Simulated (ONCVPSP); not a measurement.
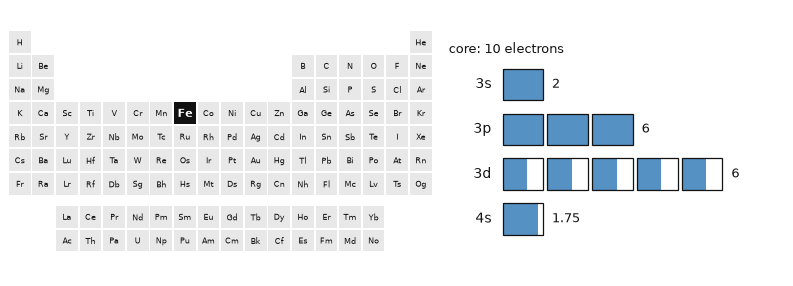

*Left, the place of iron in the periodic table; right, the valence shells of the reference configuration: a box for each of the 2l + 1 orbitals, shaded by the share of the shell that is filled, with the electron count at the right. The shells are those of the unaltered input.*

## Fe: pseudopotential generation

- system: iron (Fe, Z = 26), core [Ne], reference valence 3s2 3p6 3d6 4s1.75 (an ion of charge +0.25), valence charge 16. (This line and the method describe the unaltered input from which the odd one was made.)
- method: ONCV potential, LDA (Perdew-Wang 92), fully relativistic, made with ONCVPSP 4.0.1

## Input
```
# ATOM AND REFERENCE CONFIGURATION
# atsym  z   nc   nv     iexc    psfile
  Fe 26.00    3    4  -001012      upf
#
#   n    l    f
    1    0    2.00
    2    0    2.00
    2    1    6.00
    3    0    2.00
    3    1    6.00
    3    2    6.00
    4    0    1.75
#
# PSEUDOPOTENTIAL AND OPTIMIZATION
# lmax
    2
#
#   l,   rc,      ep,       ncon, nbas, qcut
    0    1.25    0.00    4    8    9.20
    1    1.00    0.00    7    7   13.90
    2    1.00    0.00    4    9   17.60
#
# LOCAL POTENTIAL
# lloc, lpopt,  rc(5),   dvloc0
    2    5    1.00    0.00
#
# VANDERBILT-KLEINMAN-BYLANDER PROJECTORs
# l, nproj, debl
    0    2    3.90
    1    1    1.10
    2    0    2.40
#
# MODEL CORE CHARGE
# icmod, fcfact, rcfact
    3    1.75    1.60
#
# LOG DERIVATIVE ANALYSIS
# epsh1, epsh2, depsh
   -5.00    5.00    0.04
#
# OUTPUT GRID
# rlmax, drl
    6.00    0.01
#
# TEST CONFIGURATIONS
# ncnf
    4
# nvcnf
#   n    l    f
    4
    3    0    2.00
    3    1    6.00
    3    2    6.00
    4    0    2.00
#
    4
    3    0    2.00
    3    1    6.00
    3    2    6.00
    4    0    1.00
#
    4
    3    0    2.00
    3    1    6.00
    3    2    6.00
    4    0    0.00
#
    5
    3    0    2.00
    3    1    6.00
    3    2    6.00
    4    0    1.00
    4    1    1.00
#
```

Hardware: 1 CPU thread, shared host.

Command:
```bash
oncvpspr.x < Fe.dat > Fe.out
```

## The program's output (extracts)
```
ONCVPSP  (Optimized Norm-Conservinng Vanderbilt PSeudopotential)
relativistic version 4.0.1

ONCVPSP  (Optimized Norm-Conservinng Vanderbilt PSeudopotential)
relativistic version 4.0.1 03/01/2019

While it is not required under the terms of the GNU GPL, it is
suggested that you cite D. R. Hamann, Phys. Rev. B 88, 085117 (2013)
in any publication utilizing these pseudopotentials.

test_data: must have 3 <= ncon <= 5, l=   1
test_data: must have ncon+2 <= nbas <= ncon+5, l=   1
ERROR: test_data found   2 ERROR; stopping
```

## Outcome

| quantity | value |
| --- | --- |
| outcome | refused by the program |

## What went wrong

The input is odd on purpose: ncon of l = 1 set to 7. The generator stopped with the message “test_data: must have 3 <= ncon <= 5, l= 1”.

The ONCVPSP run behind this lasted 0.01 s of wall time on one thread (processor not recorded).
